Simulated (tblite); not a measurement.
**Frequency calculation of C5H15NOSi2**

System: C5H15NOSi2.
Method: GFN2-xTB harmonic vibrations, gas phase (tblite 0.8.0).

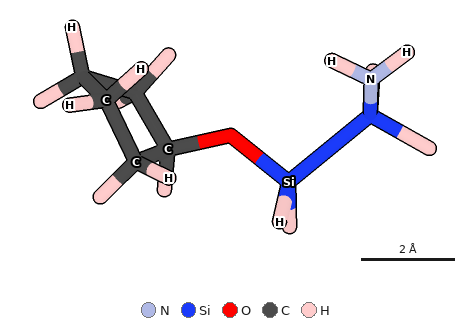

Figure 1. The structure (stick view, seen at a tilt).

### The input
```
{"job": {"kind": "ir", "xc": "GFN2-xTB", "basis": "xTB"}, "charge": 0, "multiplicity": 1}
N      3.665959     0.694966    -0.830751
Si     3.381779    -0.818420    -0.049582
Si     1.603851    -0.564301     1.361156
O      0.351228    -0.559983     0.329799
C     -1.021413    -0.510283     0.605519
C     -1.498634     0.929897     0.855051
C     -2.045420     1.391041    -0.492755
C     -2.755214     0.142699    -1.008574
C     -1.799369    -0.993237    -0.635536
H      2.888133     1.172620    -1.257219
H      4.487932     0.809771    -1.402093
H      3.277496    -1.949894    -0.997447
H      4.623842    -1.053833     0.695889
H      1.581523     0.640183     2.213436
H      1.425785    -1.656967     2.335071
H     -1.220298    -1.140810     1.480210
H     -2.294697     0.927271     1.600777
H     -0.679653     1.547366     1.218180
H     -1.221059     1.650001    -1.158645
H     -2.708087     2.250761    -0.404451
H     -3.707029     0.019169    -0.488625
H     -2.952046     0.180408    -2.078890
H     -2.322022    -1.929755    -0.449683
H     -1.074324    -1.158908    -1.433280
```

The first line tells a small driver script what to run in tblite; the rest is the geometry in Å.

Run on 1 CPU thread, shared host.

Command:
```bash
OMP_NUM_THREADS=1 python <driver script> task.json out
```

### What the program printed
```
mode    cm-1     km/mol
  1     -12.7      1.00
  2      26.2      0.20
  3      31.1      0.22
  4      75.2      0.46
  5      88.0      0.69
  6     153.4      0.78
  7     193.8      1.96
  8     232.7     13.94
  9     240.7      1.19
 10     336.3      5.27
 11     412.4     14.64
 12     432.3     28.52
 13     444.7     39.62
 14     495.6     21.59
 15     518.2    164.53
 16     558.7      4.81
 17     593.0     46.86
 18     615.8     41.58
 19     651.0      9.55
 20     691.7    404.40
 21     746.9    369.13
 22     768.2     61.79
 23     821.3     58.61
 24     837.5    291.78
 25     841.6     47.11
 26     872.6      4.27
 27     878.1    155.43
 28     889.2     97.08
 29     938.2     40.12
 30     954.3      8.38
 31     979.1      0.65
 32     988.7      4.44
 33    1049.4     22.29
 34    1079.8    144.18
 35    1096.0      1.71
 36    1119.9     11.34
 37    1162.7      2.82
 38    1183.8     94.61
 39    1202.8     14.74
 40    1217.7      0.52
 41    1274.8      8.92
 42    1291.2      0.39
 43    1303.9      0.46
 44    1319.5      0.87
 45    1321.1      1.63
 46    1341.5     20.90
 47    1470.5      0.85
 48    1475.3      1.83
 49    1484.6      0.65
 50    1500.2      0.48
 51    1527.1     39.69
 52    2094.0    189.05
 53    2115.4    647.46
 54    2164.6    225.67
 55    2214.1    367.73
 56    2892.5     59.50
 57    2974.4      6.57
 58    2981.5      2.85
 59    2992.2     17.42
 60    2999.3     86.88
 61    3007.0     60.65
 62    3010.1     68.86
 63    3013.5     41.87
 64    3022.9     45.01
 65    3465.3      0.26
 66    3499.8      5.33
```

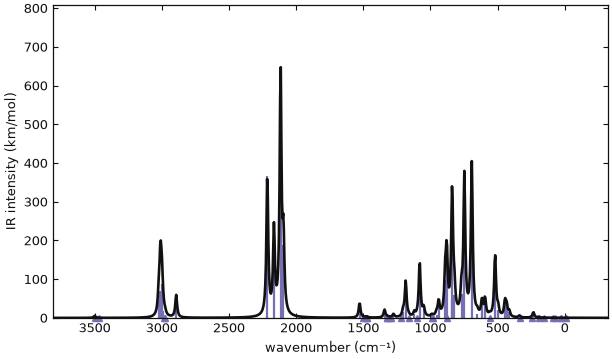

Figure 2. Harmonic infrared spectrum, unscaled: sticks (degenerate modes added up, dark ones marked on the axis) with a Lorentzian envelope of 16 cm⁻¹ full width, scaled to the tallest stick; imaginary modes are drawn at negative wavenumbers. 66 modes from 13i to 3500 cm⁻¹, 1 imaginary beyond 8i (13i cm⁻¹): not a clean minimum; so soft a mode can be a shallow saddle, an incomplete relaxation or noise of the force constants. The strongest line is at 2115 cm⁻¹ (647 km/mol).

### Summary

- outcome: converged
- total energy: −785.8294 eV
- zero-point energy: 120.3340 kcal/mol
- wall time: 2.2 s
- peak memory: 0.18 GiB

Hardware: one thread of Arm Neoverse N1. The machine was shared with other jobs.
